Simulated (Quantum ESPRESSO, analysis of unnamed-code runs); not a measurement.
# AlN (P6_3mc):Mg_Al-H (0), one setting at a time (Quantum ESPRESSO)

Aim: to see which settings move the highest mode of the displaced atoms of Mg_Al-H in AlN (P6_3mc) at charge 0, by how much and at what price.

Plane-wave DFT in Quantum ESPRESSO 7.5 at the zone centre of each supercell, on GBRV ultrasoft potentials unless a row says otherwise, each set-up with its own host cell. After a relaxation a few atoms at the defect (those nearest to its light atom or its centre) are displaced by ±0.015 Å, the others held, and the harmonic modes are solved from the forces. Times come from shared hosts of several kinds and count the displaced-atom runs alone. These are calculated values, not measurements.

In the base set-up the atom that carries the highest mode (H) ends with N at 1.05, Al at 1.99, Al at 1.99, Al at 2.07, N at 2.13 and N at 2.13 Å as nearest neighbours. The structures are local minima reached from one kind of start; other sites or distortions can lie lower, and none is compared here.

### 1. Size of the cell

Images of the defect overlap, and the zone centre samples the host's bands coarsely; both fade as cells grow, though unevenly, since the sampling depends on the cell's shape. All at LDA, 45 Ry.

| host atoms (repeat) | highest modes (cm⁻¹) | highest lies on | atoms displaced | wall time × threads | note |
| --- | --- | --- | --- | --- | --- |
| 32 (6.2 Å) | 3237, 1040, 970 | H33, share 0.94 | 4 | 2.8 min × 4 |  |
| 48 (6.2 Å) | 3141, 1033, 989 | H49, share 0.94 | 6 | 7.5 min × 4 |  |
| 72 (9.3 Å) | 3167, 992, 967 | H73, share 0.94 | 7 | 19 min × 4 |  |
| 96 (9.9 Å) | 3104, 970, 967 | H97, share 0.94 | 4 | 17 min × 4 |  |
| 128 (11.7 Å) | 3115, 982, 974 | H129, share 0.94 | 7 | 67 min × 4 |  |

Over cells of 32 to 128 atoms the highest mode of the displaced atoms lies between 3104 and 3237 cm⁻¹, ends at 3115 and is still moving by 11 cm⁻¹ between the last two steps. It doesn't move in one direction.

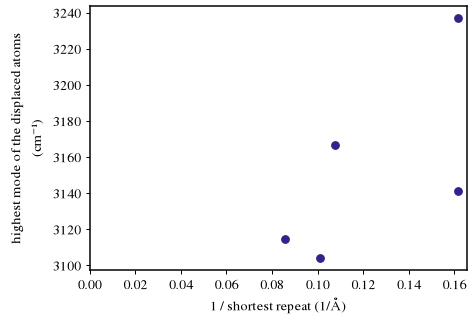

The highest mode of the displaced atoms against the inverse repeat of the cell.

### 2. Plane-wave cutoff

Host cell and all else are run anew at each cutoff; differences of energies settle sooner than total energies. 96 host atoms, LDA.

| cutoff (Ry), host volume an atom (Å³) | highest modes (cm⁻¹) | highest lies on | atoms displaced | wall time × threads | note |
| --- | --- | --- | --- | --- | --- |
| 25 (9.66) | 3047, 1015, 1001 | H97, share 0.94 | 4 | 4.5 min × 4 |  |
| 31 (10.10) | 3096, 977, 974 | H97, share 0.94 | 4 | 15 min × 4 |  |
| 38 (10.25) | 3103, 970, 967 | H97, share 0.94 | 4 | 14 min × 4 |  |
| 45 (10.26) | 3104, 970, 967 | H97, share 0.94 | 4 | 17 min × 4 |  |
| 58 (10.25) | 3105, 970, 967 | H97, share 0.94 | 4 | 27 min × 4 |  |

Against the cutoff it is within about 10 cm⁻¹ of the last value from 31 Ry on. The lowest cutoff compared, 25 Ry, is off by 58 cm⁻¹. Its host cell is 6 % smaller than at the highest, so the spread mixes the basis error with a changed crystal.

### 3. Functional

Each functional has its own host cell and relaxed structures. 96 host atoms.

| functional | highest modes (cm⁻¹) | highest lies on | atoms displaced | wall time × threads | note |
| --- | --- | --- | --- | --- | --- |
| LDA | 3104, 970, 967 | H97, share 0.94 | 4 | 17 min × 4 |  |
| PBE | 3185, 959, 953 | H97, share 0.94 | 5 | 23 min × 4 |  |

The functionals span 81 cm⁻¹, from LDA (3104) to PBE (3185).

### 4. Results

| Item | Value |
| --- | --- |
| highest mode of the displaced atoms, largest cell compared (128 atoms, LDA) | 3115 cm⁻¹ |
| spread over the cutoffs | 58 cm⁻¹ |
| spread over these functionals | 81 cm⁻¹ |

Among the rows shown, the highest mode of the displaced atoms spans, largest first: the cell (size and shape) (133 cm⁻¹), the local or semilocal functional (81 cm⁻¹) and the cutoff (58 cm⁻¹). Each range rests on a few rows, one of which can set it, so near ranges are not ranked by this. Harmonic modes with the far atoms held. The modes aren't set against the host's spectrum here; a mode inside it is discrete only because the far atoms are held. The number of displaced atoms differs between some rows, which moves the lower modes more than the highest.

Wall times in the study that this comes from, which may hold more runs than are used here (Quantum ESPRESSO's pw.x), on shared hosts:

| run | level | formula | atoms | k-mesh | cutoff | hardware | runs | wall time |
| --- | --- | --- | --- | --- | --- | --- | --- | --- |
| cell relaxation | LDA | AlN | 4 | 8×8×4 | 340.1 eV to 517 eV | 4 MPI ranks of Arm Neoverse V2 | 2 | 5.4 to 8.2 s each |
| relaxation of atoms | LDA | MgAl47HN48 | 97 | – | 340.1 eV to 517 eV | 4 MPI ranks of Arm Neoverse V2 | 2 | 2.8 to 9 min each |
| SCF | LDA | MgAl47HN48 | 97 | – | 340.1 eV to 517 eV | 4 MPI ranks of Arm Neoverse V2 | 48 | 10 to 40 s each |
| cell relaxation | LDA | AlN | 4 | 8×8×4 | 612.3 eV to 789.1 eV | 4 MPI ranks of Arm Neoverse V1 | 6 | 9.7 to 16 s each |
| relaxation of atoms | LDA | various | 33 to 129 | – | 612.3 eV to 789.1 eV | 4 MPI ranks of Arm Neoverse V1 | 6 | 94 s to 23 min each |
| SCF | LDA | various | 33 to 129 | – | 612.3 eV to 789.1 eV | 4 MPI ranks of Arm Neoverse V1 | 192 | 6.4 s to 1.9 min each |
| cell relaxation | LDA | AlN | 4 | 8×8×4 | 421.8 eV | 4 MPI ranks of Intel Xeon Platinum 8259CL at 2.50GHz (Skylake/Cascade Lake) | 1 | 14 s |
| relaxation of atoms | LDA | MgAl47HN48 | 97 | – | 421.8 eV | 4 MPI ranks of Intel Xeon Platinum 8259CL at 2.50GHz (Skylake/Cascade Lake) | 1 | 8.6 min |
| SCF | LDA | MgAl47HN48 | 97 | – | 421.8 eV | 4 MPI ranks of Intel Xeon Platinum 8259CL at 2.50GHz (Skylake/Cascade Lake) | 24 | 32 to 43 s each |
| cell relaxation | PBE | AlN | 4 | 8×8×4 | 612.3 eV | 4 MPI ranks of Arm Neoverse V1 | 1 | 14 s |
| relaxation of atoms | PBE | MgAl47HN48 | 97 | – | 612.3 eV | 4 MPI ranks of Arm Neoverse V1 | 1 | 9.9 min |
| SCF | PBE | MgAl47HN48 | 97 | – | 612.3 eV | 4 MPI ranks of Arm Neoverse V1 | 30 | 38 to 51 s each |

[Hosts, paths, dates, database ids (printed as entryN), source tags and the programs' standing remarks are cut or masked in the printed files.]
